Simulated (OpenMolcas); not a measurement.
**GeH2O (SMILES [OH][GeH]) at MP2/ANO-R2 (sfX2C)**

Aim: the energy difference between two shapes of GeH2O at MP2/ANO-R2 (sfX2C), from 2 runs. 

Program for the calculation: OpenMolcas 26.06.

4 further runs of the same task are left out: 1 that didn't finish, 3 set aside as unsound or not needed.

### Step 1. The molecule

The species is GeH2O (4 atoms), meant as a singlet with charge 0. As SMILES, `[OH][GeH]`. Geometry: a GFN2-xTB relaxation, a rough one for these elements and not checked as a minimum.

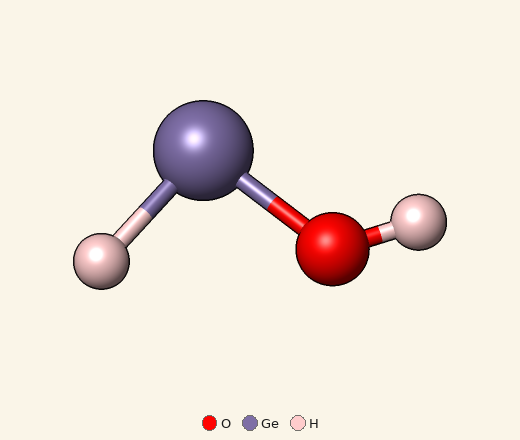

The structure, seen from a chosen angle (oxygen red, germanium purple, hydrogen pink).

### Step 2. A single-point energy at MP2/ANO-R2 (sfX2C)

struct.xyz reads:

```xyz
4

O     -0.073730    -0.623530     0.482270
Ge     0.528250     0.598570    -0.639290
H      0.474150    -1.346940     0.781460
H     -0.928680     1.371900    -0.624440
```

mol.input reads:

```
>>> EXPORT MOLCAS_PRINT=2
&GATEWAY
Coord
struct.xyz
Basis
ANO-R2
Group
NoSym
&SEWARD
&SCF
PrOrbitals
0
&MBPT2
Frozen
10
```

Command:

```
$ export MOLCAS_MEM=1860
$ pymolcas mol.input > mol.log
```

Output, shortened:

```text
--- Start Module: gateway ---
[...]
--- Stop Module: gateway /rc=_RC_ALL_IS_WELL_ ---
[...]
      Basis functions          132
[...]
--- Start Module: scf ---
[...]
       Convergence after  12 Iterations
[...]
::    Total SCF energy                              -2173.2653296481
[...]
      Total spin, S                                     0.0000000000
[...]
      Total electronic charge=   42.000000
      Total            charge=   -0.000000
[...]
      Dipole Moment (debye):
      Origin of the operator (angstrom)=    0.4069    0.3731   -0.4284
                   X=  1.4529E+00               Y= -4.6584E-01               Z= -2.4838E-01           Total=  1.5458E+00
      Quadrupole Moment (debye*angstrom):
[...]
--- Stop Module: scf /rc=_RC_ALL_IS_WELL_ ---
[...]
--- Start Module: mbpt2 ---
[...]
WARNING!
Default frozen orbitals as non valence orbitals is overwritten by user input.
Default values:  15
[...]
       Reference weight ( Cref**2 )         =        0.86897
::    Total MBPT2 energy                            -2174.0972970617
[...]
      Total MBPT2 calculations                           1.08      1.23
--- Stop Module: mbpt2 /rc=_RC_ALL_IS_WELL_ ---
[...]
```

Wall time 35 s (1 thread of Arm Neoverse V1, shared host); peak memory 0.99 GiB.

### Step 3. The distorted shape at the same level

struct.xyz reads:

```xyz
4

O     -0.127372    -0.673457     0.475651
Ge     0.547523     0.620917    -0.643927
H      0.480047    -1.308560     0.821435
H     -0.985807     1.366639    -0.658193
```

mol.input reads:

```
&GATEWAY
 Coord=struct.xyz
 Basis=ANO-R2
 Group=NoSym

&SEWARD

&SCF
 PrOrbitals=0

&MBPT2
 Frozen=10
```

Command:

```
$ export MOLCAS_MEM=1860
$ pymolcas mol.input > mol.log
```

Output, shortened:

```text
--- Start Module: gateway ---
[...]
--- Stop Module: gateway /rc=_RC_ALL_IS_WELL_ ---
[...]
      Basis functions          132
[...]
--- Start Module: scf ---
[...]
       Convergence after  12 Iterations
[...]
::    Total SCF energy                              -2173.2605106733
[...]
      Total spin, S                                     0.0000000000
[...]
      Total electronic charge=   42.000000
      Total            charge=   -0.000000
[...]
      Dipole Moment (debye):
      Origin of the operator (angstrom)=    0.4126    0.3827   -0.4332
                   X=  1.9109E+00               Y= -2.2058E-02               Z= -4.5489E-01           Total=  1.9644E+00
      Quadrupole Moment (debye*angstrom):
[...]
--- Stop Module: scf /rc=_RC_ALL_IS_WELL_ ---
[...]
--- Start Module: mbpt2 ---
[...]
WARNING!
Default frozen orbitals as non valence orbitals is overwritten by user input.
Default values:  15
[...]
       Reference weight ( Cref**2 )         =        0.86688
::    Total MBPT2 energy                            -2174.0935471618
[...]
      Total MBPT2 calculations                           1.09      1.23
--- Stop Module: mbpt2 /rc=_RC_ALL_IS_WELL_ ---
[...]
```

It took 35 s on 1 thread of Arm Neoverse V1, shared host; peak memory 0.99 GiB.

### Step 4. Results

At MP2/ANO-R2 (sfX2C), 10 core orbitals frozen:

| quantity | value |
| --- | --- |
| first shape: total energy | -2174.09730 Eh |
| first shape: dipole moment (mean-field density) | 1.55 D |
| first shape: HOMO energy (Hartree–Fock orbitals) | -9.22 eV |
| first shape: LUMO energy (Hartree–Fock orbitals) | 0.84 eV |
| first shape: HOMO–LUMO gap (Hartree–Fock orbitals) | 10.06 eV |
| first shape: correlation energy (10 core orbitals frozen) | -832.0 mEh |
| distorted shape: total energy | -2174.09355 Eh |
| distorted shape: dipole moment (mean-field density) | 1.96 D |
| distorted shape: HOMO energy (Hartree–Fock orbitals) | -9.44 eV |
| distorted shape: LUMO energy (Hartree–Fock orbitals) | 0.63 eV |
| distorted shape: HOMO–LUMO gap (Hartree–Fock orbitals) | 10.06 eV |
| distorted shape: correlation energy (10 core orbitals frozen) | -833.0 mEh |
| energy change with the atoms displaced | 0.102 eV |

With the atoms displaced the energy rises by 0.10 eV (9.8 kJ/mol). The first shape isn't relaxed at this level, so the change isn't measured from a minimum. Mulliken charges (first shape) of the mean-field density run from -0.54 on O1 to +0.53 on Ge2.
